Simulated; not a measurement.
# VN/GaN/VN: conductance against the thickness of the layer, part 2 of 6

Wanted: T(E), the conductance and its decay constant for VN/GaN/VN. Both electrodes are VN rock salt(001); the barrier is GaN rock salt(001) (non-polar). In the first transport cell, after relaxation, the nearest pair of electrode and barrier is N–Ga at 2.12 Å, along the normal, at the lower face and N–Ga at 2.12 Å, along the normal, at the upper one. All share a net of side 3.019 Å, which strains the lower electrode by +3.6 % and the barrier by +0.0 %, against typed lattice constants near PBE's. The first steps treat the bulk electrodes alone.

PBE DFT, plane waves, PAW files (the session's first sound run).

So far: Set-up; Layer spacing of the electrode.

The structure was built from a prototype and need not be the compound's stable phase.

## Step 3: Relaxation

System of this step: VN/GaN/VN. The cell holds 24 atoms: 12 N, 8 V and 4 Ga. Cell: a = 3.019 Å, b = 3.019 Å, c = 39.032 Å, α = 90.0°, β = 90.0°, γ = 90.0°. Vacuum lies along c.

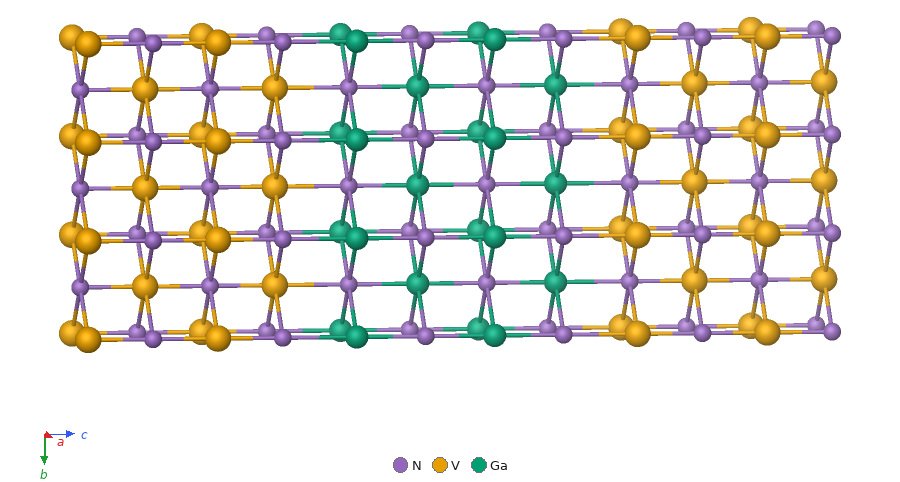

The cell of this step (nitrogen purple, vanadium orange, gallium teal). 1×3×1 cells are drawn. Some periodic images of atoms are drawn too.

Tunnelling depends exponentially on distance, so the interfaces are relaxed first. A short slab in vacuum serves: only the barrier and the layers next to it are taken over, and later cells can add or drop layers in the barrier's middle. The dipole correction removes the field that unlike faces would set up across the vacuum.

Contents of input.yaml:

```yaml
crystal:
  lattice:
    - [3.019, 0.0, 0.0]
    - [0.0, 3.019, 0.0]
    - [0.0, 0.0, 39.0315411539]
  atoms:
    - { symbol: "N", position: [0.5, 0.5, 0.2049624423] }
    - { symbol: V, position: [0.0, 0.0, 0.2049624423] }
    - { symbol: "N", position: [0.0, 0.0, 0.2563995923] }
    - { symbol: V, position: [0.5, 0.5, 0.2563995923] }
    - { symbol: "N", position: [0.5, 0.5, 0.3078367424] }
    - { symbol: V, position: [0.0, 0.0, 0.3078367424] }
    - { symbol: "N", position: [0.0, 0.0, 0.3592738924] }
    - { symbol: V, position: [0.5, 0.5, 0.3592738924] }
    - { symbol: "N", position: [0.5, 0.5, 0.4179443915] }
    - { symbol: Ga, position: [0.0, 0.0, 0.4179443915] }
    - { symbol: "N", position: [0.0, 0.0, 0.4726481305] }
    - { symbol: Ga, position: [0.5, 0.5, 0.4726481305] }
    - { symbol: "N", position: [0.5, 0.5, 0.5273518695] }
    - { symbol: Ga, position: [0.0, 0.0, 0.5273518695] }
    - { symbol: "N", position: [0.0, 0.0, 0.5820556085] }
    - { symbol: Ga, position: [0.5, 0.5, 0.5820556085] }
    - { symbol: "N", position: [0.5, 0.5, 0.6407261076] }
    - { symbol: V, position: [0.0, 0.0, 0.6407261076] }
    - { symbol: "N", position: [0.0, 0.0, 0.6921632576] }
    - { symbol: V, position: [0.5, 0.5, 0.6921632576] }
    - { symbol: "N", position: [0.5, 0.5, 0.7436004077] }
    - { symbol: V, position: [0.0, 0.0, 0.7436004077] }
    - { symbol: "N", position: [0.0, 0.0, 0.7950375577] }
    - { symbol: V, position: [0.5, 0.5, 0.7950375577] }
kpoints:
  mp_grid: { grid: [8, 8, 1] }
scf:
  occupations: { method: fermi_dirac, width: 0.1 }
  max_iter: 150
hamiltonian:
  xc: pbe
efield:
  axis: 3
  dipole_correction: true
relax:
  f_tol: 0.04
  max_steps: 60
output:
  forces: true
```

Launch:

```console
$ dft run input.yaml --threads 4 --pin off --max-ram 10240MiB --backend cpu --events-out ev --progress --plain --runs-dir out
```

Numbers of over 12 decimals in the logs are rounded to 6 here.

What it wrote:

```text
[...]
Crystal: 24 atoms, lattice volume = 355.748 Å³
Basis set: ecut = 420 eV, 6835 PW (Γ), exchange–correlation on 48×48×540 points (8 copies of the dense FFT grid, shifted against one another)
Bands: 132, of which v1, the nominal top of the filled ones, is band 108 counted from 1 (107 counted from 0)
Symmetry: 8 space group operations
k-points: 15 of 64
[...]
SCF iter   1: F=—  HF=-43052.093828 eV  |F-HF|=—  |Δ(HF+E_count)|=         —  Δρ=2.75e-2  dr2=1.82e1  ethr=1.77e-3  p=0.000 e·Å  D=1.65e-13 V/Å  ΔV_dip=-0.00 eV  dr2_dipole=2.59e-6  V_vac-E_F(+/−)=3.59/3.59 eV  ⟨swp⟩=6.7  Hψ=8253  notcnv=0
efield: sawtooth ramp at fractional position 0.9500 (placed from the atoms, in the widest stretch of the axis that holds none; the zero of the levels goes with the place), width 0.1000; the density the first Hamiltonian is built on has a dipole p = 0.000 e·Å; the dipole correction subtracts the counter field D = 1.65e-13 V/Å, which shifts the + side's vacuum level by -0.00 eV against the − side's; the planar-averaged density in the ramp window peaks in size at 3.4e-5 e/Å³
[...]
SCF iter   2: F=—  HF=-43051.842620 eV  |F-HF|=—  |Δ(HF+E_count)|=   2.51e-1  Δρ=6.96e-3  dr2=1.15e0  ethr=1.77e-3  p=-0.000 e·Å  D=-7.65e-6 V/Å  ΔV_dip=0.00 eV  dr2_dipole=8.02e-10  V_vac-E_F(+/−)=3.33/3.33 eV  ⟨swp⟩=2.4  Hψ=2372  notcnv=0
[...]
SCF iter   6: F=-43051.819769 eV  HF=-43051.819788 eV  |F-HF|=1.90e-5  |Δ(HF+E_count)|=   1.21e-5  Δρ=5.02e-5  dr2=2.42e-5  ethr=1.85e-8  p=-0.000 e·Å  D=-8.61e-7 V/Å  ΔV_dip=0.00 eV  dr2_dipole=3.88e-8  V_vac-E_F(+/−)=3.26/3.26 eV  ⟨swp⟩=3.7  Hψ=8595  notcnv=0
SCF 1 converged in 6 iterations: F = -43051.819769 eV  dr2 = 2.42e-5
[...]
relax step   1: F+E_penalty+E_count = -43051.81976912 eV  Δ(F+E_penalty+E_count) = +0.000e0 eV  max|allowed force component| = 2.460e0 eV/Å  Δτ_max = 0.0000 Å  (6 SCF iters, dr2 threshold 4.00e-5 eV, accepted)
[...]
SCF iter   1: F=—  HF=-43052.592621 eV  |F-HF|=—  |Δ(HF+E_count)|=         —  Δρ=1.34e-2  dr2=2.64e0  ethr=1.22e-3  p=-0.000 e·Å  D=-8.61e-7 V/Å  ΔV_dip=0.00 eV  dr2_dipole=4.41e-8  V_vac-E_F(+/−)=3.31/3.31 eV  ⟨swp⟩=1.2  Hψ=7610  notcnv=0
efield: sawtooth ramp at fractional position 0.9500 (handed on by an earlier solve), width 0.1000; the density the first Hamiltonian is built on has a dipole p = -0.000 e·Å; the dipole correction subtracts the counter field D = -8.61e-7 V/Å, which shifts the + side's vacuum level by +0.00 eV against the − side's; the planar-averaged density in the ramp window peaks in size at 7.7e-6 e/Å³
[...]
SCF iter   2: F=—  HF=-43052.537933 eV  |F-HF|=—  |Δ(HF+E_count)|=   5.47e-2  Δρ=4.39e-3  dr2=1.16e-1  ethr=1.22e-3  p=-0.000 e·Å  D=-4.06e-7 V/Å  ΔV_dip=0.00 eV  dr2_dipole=3.99e-10  V_vac-E_F(+/−)=3.48/3.48 eV  ⟨swp⟩=2.6  Hψ=2548  notcnv=0
[...]
SCF iter   6: F=-43052.513923 eV  HF=-43052.513936 eV  |F-HF|=1.35e-5  |Δ(HF+E_count)|=   2.44e-5  Δρ=5.37e-5  dr2=2.37e-5  ethr=4.63e-8  p=-0.000 e·Å  D=-4.84e-8 V/Å  ΔV_dip=0.00 eV  dr2_dipole=8.70e-11  V_vac-E_F(+/−)=3.56/3.56 eV  ⟨swp⟩=3.1  Hψ=7684  notcnv=0
SCF 2 converged in 6 iterations: F = -43052.513923 eV  dr2 = 2.37e-5
relax step   2: F+E_penalty+E_count = -43052.51392291 eV  Δ(F+E_penalty+E_count) = -6.942e-1 eV  max|allowed force component| = 9.616e-1 eV/Å  Δτ_max = 0.1365 Å  (6 SCF iters, dr2 threshold 1.00e-4 eV, accepted)
[...]
SCF iter   6: F=-43052.644202 eV  HF=-43052.644208 eV  |F-HF|=5.62e-6  |Δ(HF+E_count)|=   1.92e-5  Δρ=5.01e-5  dr2=1.56e-5  ethr=2.68e-8  p=0.000 e·Å  D=7.25e-8 V/Å  ΔV_dip=-0.00 eV  dr2_dipole=8.58e-14  V_vac-E_F(+/−)=3.82/3.82 eV  ⟨swp⟩=3.5  Hψ=8391  notcnv=0
SCF 3 converged in 6 iterations: F = -43052.644202 eV  dr2 = 1.56e-5
[...]
relax step   3: F+E_penalty+E_count = -43052.64420222 eV  Δ(F+E_penalty+E_count) = -1.303e-1 eV  max|allowed force component| = 1.637e-1 eV/Å  Δτ_max = 0.0694 Å  (6 SCF iters, dr2 threshold 5.78e-5 eV, accepted)
[...]
relax step   4: F+E_penalty+E_count = -43052.65218556 eV  Δ(F+E_penalty+E_count) = -7.983e-3 eV  max|allowed force component| = 8.069e-2 eV/Å  Δτ_max = 0.0130 Å  (6 SCF iters, dr2 threshold 1.68e-6 eV, accepted)
SCF iter   1: F=—  HF=-43052.653853 eV  |F-HF|=—  |Δ(HF+E_count)|=         —  Δρ=1.35e-3  dr2=4.43e-2  ethr=2.29e-4  p=0.000 e·Å  D=3.01e-9 V/Å  ΔV_dip=-0.00 eV  dr2_dipole=1.44e-13  V_vac-E_F(+/−)=3.80/3.80 eV  ⟨swp⟩=2.1  Hψ=2568  notcnv=0
[...]
SCF iter   7: F=-43052.653348 eV  HF=-43052.653348 eV  |F-HF|=3.13e-8  |Δ(HF+E_count)|=   2.87e-7  Δρ=2.81e-6  dr2=4.37e-8  ethr=4.63e-11  p=0.000 e·Å  D=8.03e-10 V/Å  ΔV_dip=-0.00 eV  dr2_dipole=7.54e-15  V_vac-E_F(+/−)=3.80/3.80 eV  ⟨swp⟩=4.4  Hψ=6511  notcnv=0
SCF 5 converged in 7 iterations: F = -43052.653348 eV  dr2 = 4.37e-8
relax step   5: F+E_penalty+E_count = -43052.65334837 eV  Δ(F+E_penalty+E_count) = -1.163e-3 eV  max|allowed force component| = 2.506e-2 eV/Å  Δτ_max = 0.0111 Å  (7 SCF iters, accepted)
SCF converged after 7 iterations
Free energy (F): -43052.653348 eV
[...]
Internal energy: -43052.139561 eV  (E = F + TS)
E sigma→0 (E₀):  -43052.396455 eV
Entropy (-TS):   -0.513788 eV (-21.408 meV/atom)
Fermi energy:    8.790002 eV
Dipole field:    D = 0.000000 V/Å  (p = 0.000000 e·Å, saw-weighted, corrected)
Work function:   Φ+ = 3.7955 eV   Φ− = 3.7956 eV
Levels:          The Fermi level and band energies are counted from a zero that moves with the ramp; work functions are not
[...]
--- Forces (eV/Å), atoms counted from 1 ---
  atom   1  N     -0.00000000     0.00000000    -0.00310841
  atom   2  V     -0.00000000     0.00000000     0.00628760
  atom   3  N      0.00000000     0.00000000    -0.00039627
  atom   4  V     -0.00000000     0.00000000     0.02416131
  atom   5  N      0.00000000     0.00000000    -0.02505228
  atom   6  V     -0.00000000     0.00000000    -0.01858224
  atom   7  N      0.00000000     0.00000000     0.00984726
  atom   8  V     -0.00000000     0.00000000     0.00683058
  atom   9  N      0.00000000     0.00000000    -0.00409020
  atom  10  Ga     0.00000000     0.00000000     0.00614727
  atom  11  N     -0.00000000     0.00000000    -0.00582671
  atom  12  Ga     0.00000000     0.00000000     0.00508937
  atom  13  N      0.00000000     0.00000000     0.00581000
  atom  14  Ga    -0.00000000     0.00000000    -0.00508281
  atom  15  N     -0.00000000     0.00000000     0.00410580
  atom  16  Ga     0.00000000     0.00000000    -0.00614574
  atom  17  N     -0.00000000     0.00000000    -0.00984122
  atom  18  V      0.00000000     0.00000000    -0.00685052
  atom  19  N      0.00000000     0.00000000     0.02505865
  atom  20  V     -0.00000000     0.00000000     0.01858283
  atom  21  N     -0.00000000     0.00000000     0.00039565
  atom  22  V     -0.00000000     0.00000000    -0.02416093
  atom  23  N      0.00000000     0.00000000     0.00310867
  atom  24  V      0.00000000     0.00000000    -0.00628809
  max |Σ_I F_I| component: 4.38e-7 eV/Å
--- Relaxed structure (5 steps of the walk, 5 accepted, 0 SCFs on fresh bases) ---
  F+E_penalty+E_count = -43052.65334837 eV   max|allowed force component| = 2.506e-2 eV/Å
  atoms:
    - { symbol: N, position: [0.500000, 0.500000, 0.203867] }
    - { symbol: V, position: [0, 0.0, 0.209679] }
    - { symbol: N, position: [0, 0.0, 0.258055] }
    - { symbol: V, position: [0.500000, 0.500000, 0.257157] }
    - { symbol: N, position: [0.500000, 0.500000, 0.309583] }
    - { symbol: V, position: [0, 0.0, 0.311969] }
    - { symbol: N, position: [0, 0.0, 0.363918] }
    - { symbol: V, position: [0.500000, 0.500000, 0.359951] }
    - { symbol: N, position: [0.500000, 0.500000, 0.417423] }
    - { symbol: Ga, position: [0, 0.0, 0.418259] }
    - { symbol: N, position: [0, 0.0, 0.472679] }
    - { symbol: Ga, position: [0.500000, 0.500000, 0.472523] }
    - { symbol: N, position: [0.500000, 0.500000, 0.527321] }
    - { symbol: Ga, position: [0, 0.0, 0.527477] }
    - { symbol: N, position: [0, 0.0, 0.582577] }
    - { symbol: Ga, position: [0.500000, 0.500000, 0.581741] }
    - { symbol: N, position: [0.500000, 0.500000, 0.636082] }
    - { symbol: V, position: [0, 0.0, 0.640049] }
    - { symbol: N, position: [0, 0.0, 0.690417] }
    - { symbol: V, position: [0.500000, 0.500000, 0.688031] }
    - { symbol: N, position: [0.500000, 0.500000, 0.741945] }
    - { symbol: V, position: [0, 0.0, 0.742843] }
    - { symbol: N, position: [0, 0.0, 0.796133] }
    - { symbol: V, position: [0.500000, 0.500000, 0.790321] }
```

Elapsed: 82 s, on 4 threads of Arm Neoverse V2, shared host; peak memory 1.4 GiB.

The steps of the relaxation:

```csv
step,energy less that of the first step (eV),largest force component (eV/Å)
1,0.0000,2.4601
2,-0.6942,0.9616
3,-0.8244,0.1637
4,-0.8324,0.0807
5,-0.8336,0.0251
```

The run keeps the 8 symmetry operations that it works with, so distortions that break them were not tested.

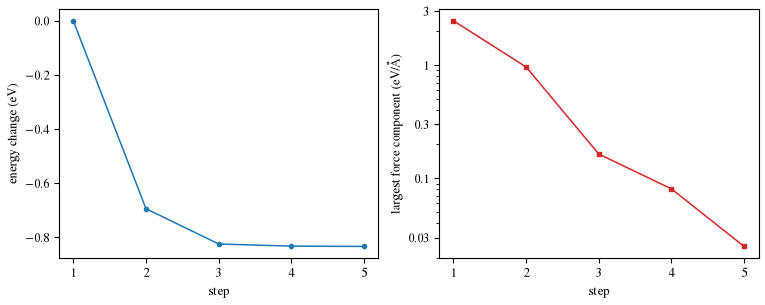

Energy and largest force along the relaxation.

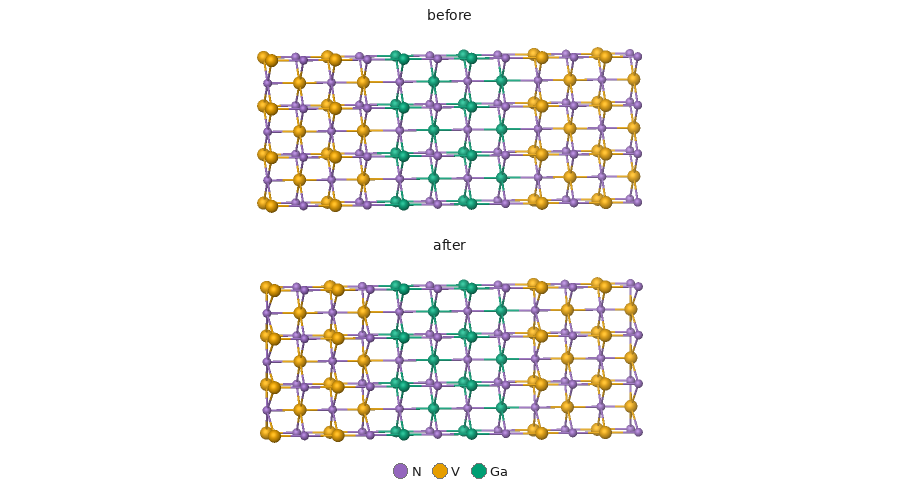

The structure before and after the relaxation, drawn at the same scale.

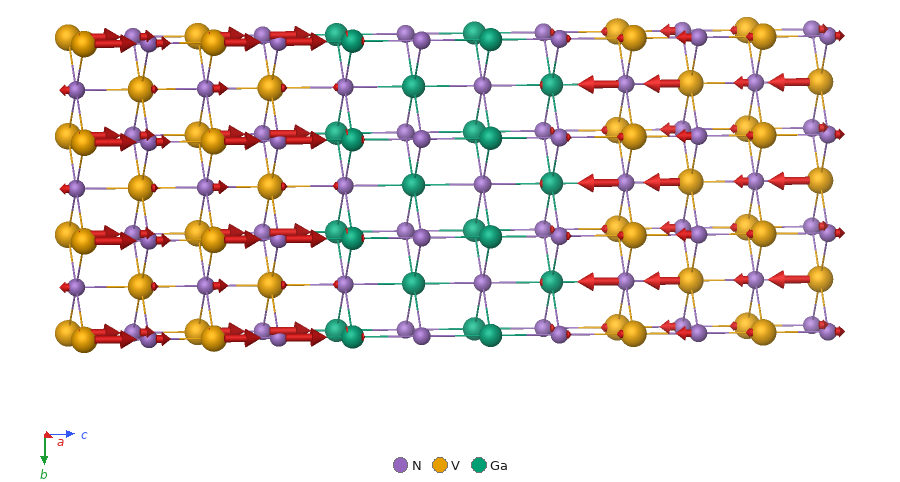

Displacements in the relaxation, exaggerated; the longest in the cell stands for 0.18 Å. 1×3×1 cells are drawn. Some periodic images of atoms are drawn too.

The atoms that moved most (Å):

```csv
atom,dx,dy,dz,length
V2,0.000,0.000,0.184,0.184
V24,0.000,0.000,-0.184,0.184
N17,0.000,0.000,-0.181,0.181
N7,0.000,0.000,0.181,0.181
V6,0.000,0.000,0.161,0.161
V20,0.000,0.000,-0.161,0.161
N19,0.000,0.000,-0.068,0.068
N5,0.000,0.000,0.068,0.068
```

This step gave:

| Quantity | Value |
| --- | --- |
| free energy | -43052.6533 eV |
| Fermi energy | 8.790 eV |
| work function, upper face | 3.795 eV |
| work function, lower face | 3.796 eV |
| dipole moment | 1.74e-7 e·Å |
| dipole field | 8.84e-8 V/Å |

The largest force component on a free atom ends at 0.025 eV/Å. The work functions of the outer faces are 3.80 and 3.80 eV.

[end of part 2 of 6]

[Logs are printed without paths, hosts, clocks, repeated set-up lines and the standing remarks that a program may print on its own settings, such as how far it seeks lower states.]

[Hosts, paths, dates, database ids (printed as entryN), source tags and the programs' standing remarks are cut or masked in the printed files.]
